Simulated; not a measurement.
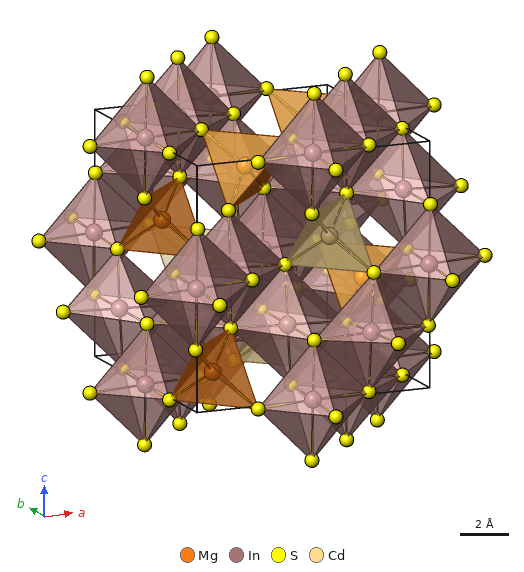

This is the input geometry for a relaxation of crystalline Mg5In16S32Cd3 (a generated structure, set up in P1). Style: polyhedral. Shown: the cell of the calculation, slightly off an axis.

These are results of DFT, PBEsol, PAW, plane waves, not measurements.

(plane-wave cutoff 420 eV; k-point mesh 1 × 1 × 1; mesh shifted by (0.25, 0.25, 0.25); no spin polarisation; cell relaxed at fixed shape; force threshold 0.03 eV/Å; at most 80 steps)

```
Mg In S Cd
1.0
    10.79309    0.00000    0.00000
     0.00000   10.79309    0.00000
     0.00000    0.00000   10.79309
Mg In S Cd
5 16 32 3
Cartesian
  9.4547 4.0381 4.0687
  4.0145 4.0554 9.4777
  1.3212 1.3520 1.3391
  9.4612 9.3960 9.4924
  1.3554 6.7458 6.7544
  5.3891 0.0328 0.0149
  8.0751 2.7051 10.7754
  8.0783 10.7637 2.7193
  10.7802 5.4083 0.0006
  2.7111 8.0994 0.0075
  10.7840 0.0375 5.4090
  5.3920 5.3452 5.3832
  2.7199 2.6864 5.4199
  2.6988 5.3869 2.7099
  5.3878 2.6975 2.6927
  8.1173 8.1036 5.3797
  2.7119 10.7396 8.0726
  8.0826 5.3891 8.0829
  10.7644 8.1032 2.7079
  10.7506 2.6793 8.0849
  5.3677 8.0683 8.1117
  5.4753 0.0867 2.5897
  8.0143 2.5903 2.6043
  5.4982 2.5898 0.0847
  8.0062 0.0718 0.0916
  0.1079 5.5132 2.6070
  2.6299 8.0081 2.6368
  0.0794 7.9939 0.1068
  2.6122 5.4794 0.0678
  0.0671 0.0750 7.9977
  2.6192 2.6385 7.9768
  0.0593 2.6110 5.4951
  2.5997 0.0808 5.5148
  2.7888 2.7766 2.7767
  5.2893 5.3013 2.8059
  5.2940 2.7552 5.3137
  2.7988 5.2952 5.2678
  5.5087 5.4647 8.0198
  7.9994 8.0070 8.0294
  5.4718 8.0238 5.4928
  7.9840 5.4741 5.4874
  8.1780 8.1545 2.7938
  10.6995 10.7238 2.7566
  10.6973 8.1668 5.2948
  8.1754 10.7179 5.3195
  8.1717 2.7960 8.1424
  10.7048 5.3287 8.1744
  10.7391 2.7714 10.7197
  8.1676 5.3091 10.6932
  2.7871 8.1491 8.1747
  5.3007 10.7289 8.1825
  5.3092 8.2145 10.6582
  2.7926 10.6886 10.6911
  4.0592 9.4084 4.0586
  6.7156 6.7031 1.3630
  6.7452 1.3618 6.7389
```

Where does the relaxation end?

Over 3 geometry steps the energy falls by 5.8 meV per atom. The largest force component goes from 0.48 to 0.021 eV/Å. Pressure: 0.15 GPa at the start and 0.00 GPa at the end. The largest move is that of In17, 0.075 Å roughly along [−1 1 1]. By element the largest moves are In 0.075 Å, S 0.068 Å, Mg 0.066 Å, Cd 0.058 Å. The cell doesn't change. Among the contacts that change: S40–Cd54 2.443 → 2.523 Å, In12–S40 2.682 → 2.605 Å, In17–S31 2.695 → 2.626 Å, S27–Cd54 2.455 → 2.519 Å. Bond angles that change, for instance: In10–S52–Cd55 119.5° → 123.1°, In8–S45–In16 92.3° → 95.3°, S42–In16–S45 87.5° → 84.6°. The space group stays P1 (No. 1).

The end point in the same view:

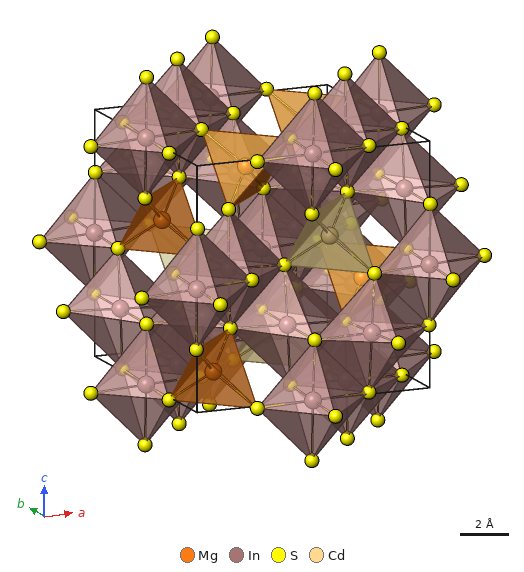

Cost: the run behind this (56 atoms in its input) took 6.8 s on one NVIDIA GB300 GPU, with 8 threads of Arm Neoverse V2. Command: `dft run in.yaml --threads 8 --pin off --max-ram 118750MiB --runs-dir r --events-out ev --progress --plain --backend cuda --devices 0,`. The host was shared, and the program was a development build.
